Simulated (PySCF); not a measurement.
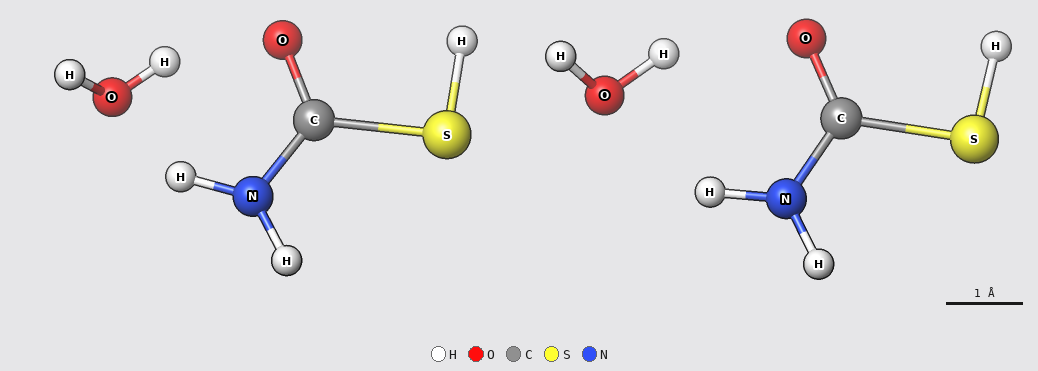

Two geometries of CH₅NO₂S (started from a transition state, displaced along its imaginary mode), drawn at one scale. One is the start of a relaxation, the other its converged end. A ball-and-stick model, seen at a tilt.

The calculation used PySCF 2.14.0, RKS PBE0-D4/def2-TZVP, density fitting. 

Which geometry has the lower energy?

Answer. The right one is the relaxed one. Over 17 geometry steps the energy falls by 119.0 kJ/mol. The largest move after the best rigid fit is that of an H atom, 0.46 Å. Largest moves by element: H 0.46 Å, O 0.36 Å, N 0.19 Å, S 0.13 Å, C 0.11 Å. Among the contacts that change: H–O 1.474 → 1.979 Å, H–O 0.844 → 0.974 Å, H–N 1.016 → 1.003 Å, H–N 1.005 → 1.017 Å. Bond angles that change, for instance: H–N–H 133.4° → 121.0°, C–N–H 109.8° → 117.2°, H–O–H 112.9° → 106.0°.

Time and hardware: the PBE0-D4/def2-TZVP run behind this (10 atoms in its input) took 3.9 min of wall time on 4 threads of Arm Neoverse V2. The host was shared, so the time is rough.
